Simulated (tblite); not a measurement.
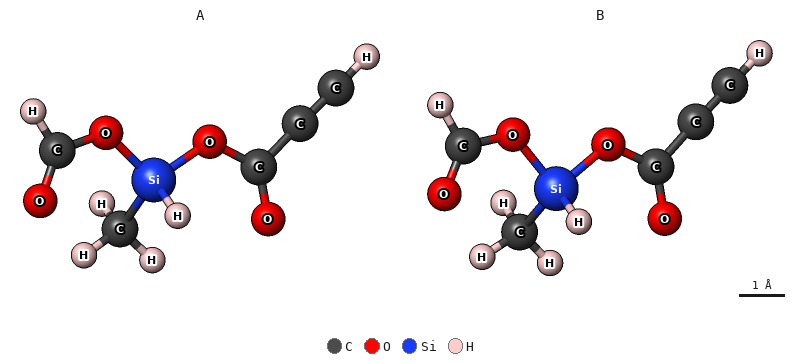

Two geometries of C₅H₆O₄Si, drawn at one scale. One is the start of a relaxation, the other its converged end. Style: ball-and-stick. Shown at a tilt.

These are results of tblite, GFN2-xTB geometry optimisation, gas phase, not measurements. 

Question: Which of the two is the end point?

Answer: Structure B is the relaxed one. After 64 geometry steps the energy has fallen by 0.314 eV. The largest move after the best rigid fit is that of an H atom, 0.27 Å. By element the largest moves are H 0.27 Å, Si 0.22 Å, O 0.19 Å, C 0.18 Å. Among the contacts that change: C–O 1.348 → 1.308 Å, C–Si 1.851 → 1.890 Å, C–O 1.227 → 1.194 Å, H–Si 1.486 → 1.454 Å. Bond angles that change, for instance: O–Si–O 108.0° → 95.4°, C–Si–H 109.8° → 117.1°, O–C–O 126.6° → 123.7°. The run took 0.55 s on 1 thread of Arm Neoverse V1, with other jobs on the host.
